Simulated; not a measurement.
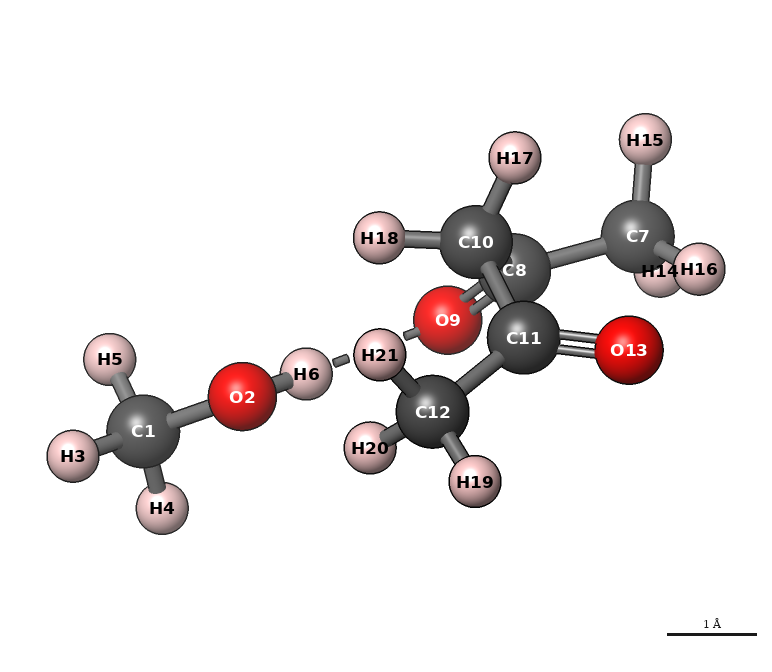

Two molecules or ions; the broken line marks their closest contact (measured against van der Waals radii). The computed structure is the end point of a PBE0-D4/def2-TZVP optimisation. No frequency run is at hand to confirm it as a minimum. Program: an electronic-structure code.

### Which two species are they?

CH4O and C5H8O2 (`CC(=O)CC(C)=O.CO`).

### How long is the contact?

H6···O9 is 1.84 Å.

Give the counterpoise-corrected interaction energy (kJ/mol, monomers kept as in the pair) with PBE-D4/def2-TZVPPD.

```
             level  interaction energy (kJ/mol)
PBE-D4/def2-TZVPPD                        −38.8
```

Time and hardware: 3 timed runs behind this (PBE-D4/def2-TZVPPD) took 5.5 to 37 s of wall time each, on one NVIDIA H100 GPU, with 4 threads (processor not recorded). Some shared GPUs; development build.
